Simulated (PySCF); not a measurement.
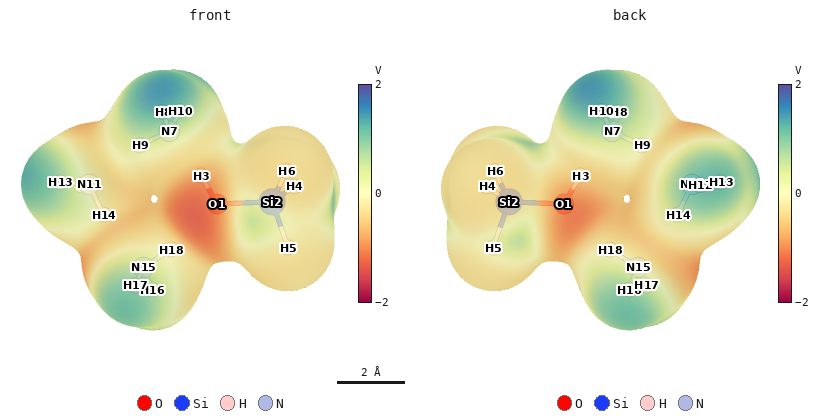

H4OSi···NH3···NH3···NH3 (SMILES O[SiH3].N.N.N). The molecular electrostatic potential painted on the density surface at 0.002 e/bohr³, seen from the front and from behind; red is negative and blue positive.

Geometry: PBE0-D3(BJ)/def2-SVPD.

Theory: PySCF 2.14.0, wB97M-D3(BJ)/def2-SVPD, SCF density, gas phase.

```yaml
atoms:
  - { symbol: O, position_ang: [0.2524, 0.5716, -0.8127] }
  - { symbol: Si, position_ang: [-1.3703, 0.3047, -0.5791] }
  - { symbol: H, position_ang: [0.7468, 1.1222, -0.1260] }
  - { symbol: H, position_ang: [-1.6383, -0.4517, 0.6861] }
  - { symbol: H, position_ang: [-1.8617, -0.5020, -1.7338] }
  - { symbol: H, position_ang: [-2.1464, 1.5842, -0.5147] }
  - { symbol: N, position_ang: [1.7018, 2.0024, 0.9310] }
  - { symbol: H, position_ang: [1.6134, 3.0093, 0.8265] }
  - { symbol: H, position_ang: [2.6626, 1.7367, 0.6524] }
  - { symbol: H, position_ang: [1.5955, 1.7938, 1.9199] }
  - { symbol: N, position_ang: [4.3098, 0.9784, -0.1566] }
  - { symbol: H, position_ang: [4.8458, 0.3304, 0.4140] }
  - { symbol: H, position_ang: [4.9795, 1.6105, -0.5861] }
  - { symbol: H, position_ang: [3.8715, 0.4313, -0.9119] }
  - { symbol: N, position_ang: [2.6351, -0.5408, -2.2448] }
  - { symbol: H, position_ang: [2.6330, -1.5567, -2.2403] }
  - { symbol: H, position_ang: [2.6508, -0.2522, -3.2187] }
  - { symbol: H, position_ang: [1.7420, -0.2317, -1.8496] }
```

**Which sites attract a positive test charge, and which a negative one?**

A positive charge is drawn to the negative regions and a negative charge to the positive ones. The most negative region (about −1.3 V) lies over O1, the most positive (about +1.5 V) over H8 and H10. O1 is a likely acceptor of a hydrogen bond.

**How polar is the complex by this calculation?**

Its dipole moment is 2.28 D.

Time and hardware: the PySCF run behind this (18 atoms in its input) took 6.1 min of wall time on one thread of Arm Neoverse N1, with a peak memory of 0.84 GiB. The host was shared, so the time is rough.
